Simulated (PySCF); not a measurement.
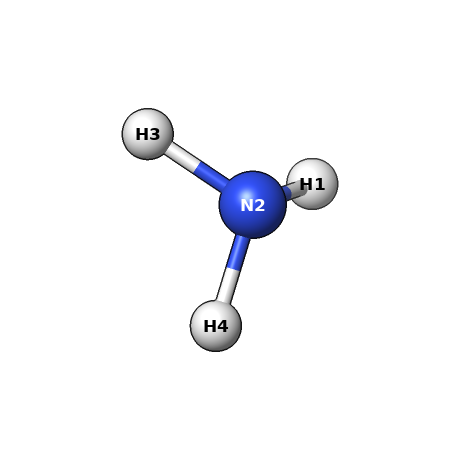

Numbered structure. Computed geometry: PBE0-D4/def2-TZVP optimisation. No frequency run is at hand to confirm it as a minimum.

Question: Describe the coordination of atom 2.

Answer: N2 has 3 neighbours (H1 at 1.01, H3 at 1.01, H4 at 1.01 Å); the arrangement is trigonal pyramidal.

Cost: a run of the PBE0-D4/def2-TZVP relaxation behind this (4 atoms in its input) took 2.6 s (wall time) on 4 threads of Arm Neoverse V1. The host was shared with other jobs.
